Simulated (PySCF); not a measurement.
## Single-point calculation, with input and output: AsH3O3

AsH3O3, computed with RKS-based PBE0, As def2-TZVP, O def2-TZVP, H def2-TZVP; non-relativistic Hamiltonian; density fitting (PySCF 2.14.0).

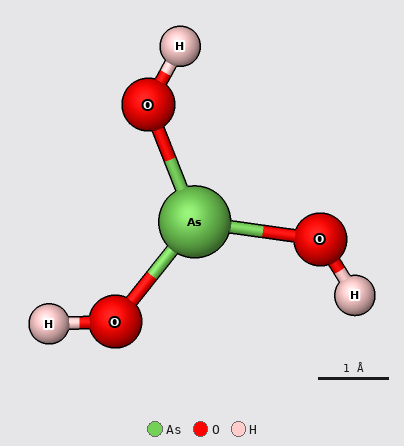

Figure 1. The structure as given in the input (ball-and-stick view, seen on its broad side). Bond lengths as drawn: As–O 1.84 Å and H–O 0.96 Å.

Input file
```python
from pyscf import gto, scf, dft
mol = gto.M(atom='''
As     0.000000     0.000000     0.000000
O      1.840000     0.000000     0.000000
O     -0.920000     1.593500     0.000000
O     -0.920000    -1.593500     0.000000
H      2.457100    -0.735400     0.000000
H     -0.591700     2.495600     0.000000
H     -1.865400    -1.760200     0.000000''',
    basis={'As': 'def2-TZVP', 'O': 'def2-TZVP', 'H': 'def2-TZVP'},
    charge=0, spin=0)
mf = dft.RKS(mol, xc='PBE0')
mf.grids.atom_grid = (50, 194)
aux = {'As': 'def2-universal-JKFIT', 'O': 'def2-universal-JKFIT', 'H': 'def2-universal-JKFIT'}
mf = mf.density_fit(auxbasis=aux)
mf.conv_tol = 1e-08
mf.diis_space = 10
mf.max_cycle = 60
mf.init_guess = 'minao'
mf.verbose = 4
mf.kernel()
```

The script is an equivalent of the set-up of the self-consistent field. The run itself was carried out by a driver, which started from the orbitals of the step before it where there was one and computed the further properties.

Launch command:
```bash
OMP_NUM_THREADS=4 python axn.py task.json out
```

The program's output
```
init E= -2462.35276769299
  HOMO = -0.266653416365052  LUMO = -0.153765450005579  gap/eV = 3.07184
cycle= 1 E= -2462.54883323243  delta_E= -0.196  |g|= 1.37  |ddm|= 2.71
  HOMO = -0.0946971328545487  LUMO = -0.0375926602614811  gap/eV = 1.55389
cycle= 2 E= -2461.63521558723  delta_E= 0.914  |g|= 2.56  |ddm|= 2.18
  HOMO = -0.210049816539716  LUMO = -0.0867696456711045  gap/eV = 3.35462
cycle= 3 E= -2462.86497615382  delta_E= -1.23  |g|= 0.15  |ddm|= 1.52
  HOMO = -0.224778748142597  LUMO = -0.107314024791407  gap/eV = 3.19638
cycle= 4 E= -2462.87064511792  delta_E= -0.00567  |g|= 0.0491  |ddm|= 0.244
  HOMO = -0.216843073953015  LUMO = -0.097257607076088  gap/eV = 3.25409
cycle= 5 E= -2462.87124674899  delta_E= -0.000602  |g|= 0.0143  |ddm|= 0.0736
  HOMO = -0.217963238729375  LUMO = -0.0978900067917294  gap/eV = 3.26736
cycle= 6 E= -2462.87127130784  delta_E= -2.46e-05  |g|= 0.00237  |ddm|= 0.0104
  HOMO = -0.218039325887773  LUMO = -0.0977515502962802  gap/eV = 3.27320
cycle= 7 E= -2462.8712722492  delta_E= -9.41e-07  |g|= 0.000332  |ddm|= 0.0016
  HOMO = -0.218042802379564  LUMO = -0.0977429256589915  gap/eV = 3.27353
cycle= 8 E= -2462.87127226728  delta_E= -1.81e-08  |g|= 0.000184  |ddm|= 0.000359
  HOMO = -0.21804376270984  LUMO = -0.0977429834246095  gap/eV = 3.27355
cycle= 9 E= -2462.87127227196  delta_E= -4.68e-09  |g|= 0.000105  |ddm|= 0.000193
  HOMO = -0.218044502080744  LUMO = -0.0977428248735706  gap/eV = 3.27358
cycle= 10 E= -2462.87127227418  delta_E= -2.22e-09  |g|= 3.78e-06  |ddm|= 7.75e-05
  HOMO = -0.218043895549251  LUMO = -0.0977417576708532  gap/eV = 3.27359
```

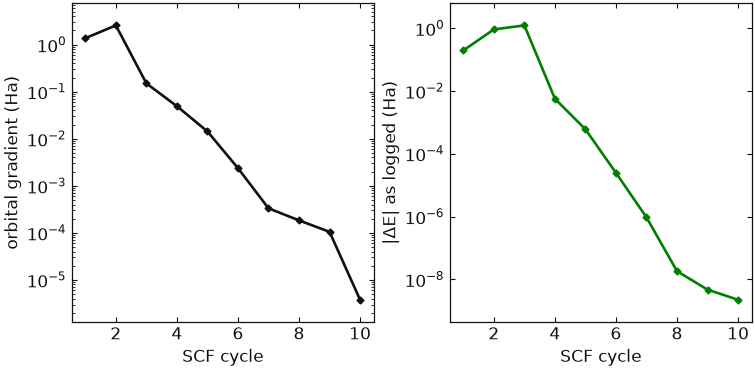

Figure 2. Convergence of the self-consistent field: orbital gradient and size of the energy change against the SCF cycle. The residual falls almost steadily, with no more than small rises.

```
Extra cycle  E= -2462.87127227418  delta_E= 1.82e-12  |g|= 4.88e-06  |ddm|= 8.61e-06
converged SCF energy = -2462.87127227418
```

Key numbers

- outcome: converged
- SCF energy: −2462.871272 hartree
- hardware: 4 threads of Arm Neoverse V2, 24 GiB of memory available, shared host
- wall time: 12 s (CPU time 42 s)
- peak memory: 0.61 GiB
